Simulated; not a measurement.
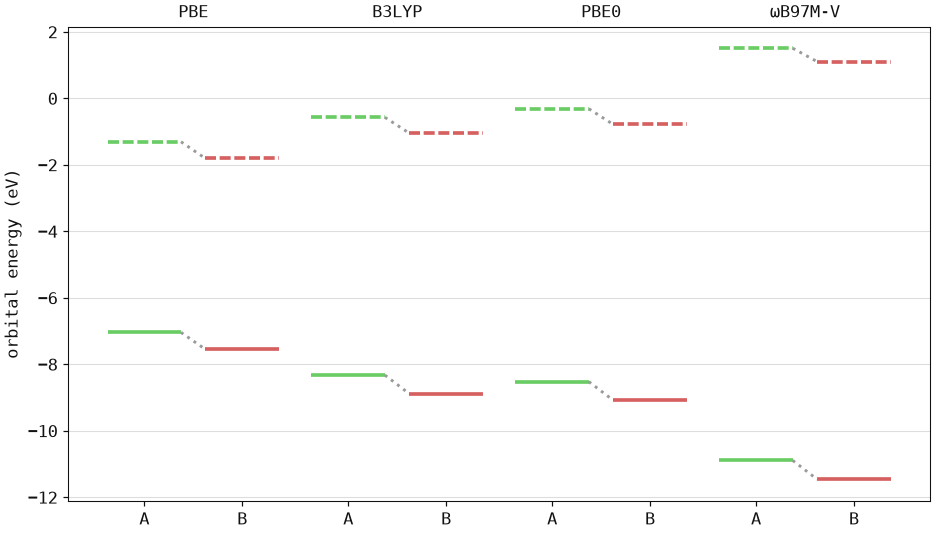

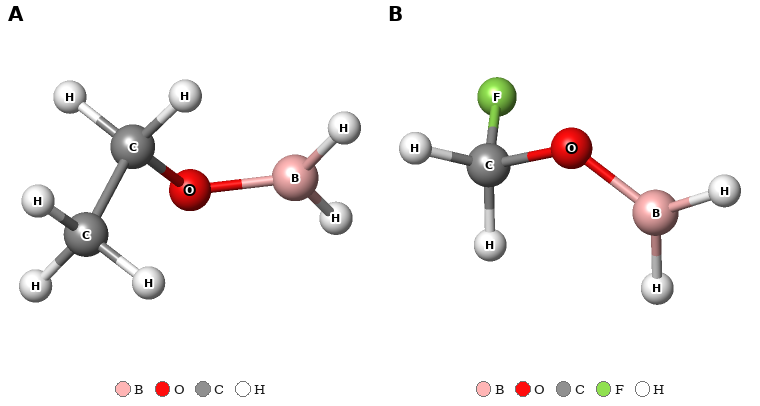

One change: A, C₂H₇BO (SMILES BOCC), becomes B, CH₄BFO (SMILES BOCF). CH₃ on C is replaced by F. HOMO (solid) and LUMO (dashed) computed in def2-TZVPP at PBE0-D4/def2-TZVP geometries, both minima by their frequencies, gas phase. Empty levels above zero depend strongly on the basis.

What does the change do to HOMO and LUMO?

PBE: the HOMO falls by 0.51 eV, the LUMO falls by 0.50 eV, and the separation goes from 5.73 to 5.74 eV. B3LYP: the HOMO falls by 0.56 eV, the LUMO falls by 0.48 eV, and the separation goes from 7.75 to 7.84 eV. PBE0: the HOMO falls by 0.56 eV, the LUMO falls by 0.47 eV, and the separation goes from 8.21 to 8.30 eV. ωB97M-V: the HOMO falls by 0.57 eV, the LUMO falls by 0.40 eV, and the separation goes from 12.40 to 12.57 eV.

Do the functionals agree on the effect?

They agree on the direction for both levels; the HOMO shift lies between −0.57 and −0.51 eV and the LUMO shift between −0.50 and −0.40 eV, while the separations themselves differ by up to 6.8 eV between functionals.

Note: one conformer of each flexible molecule.
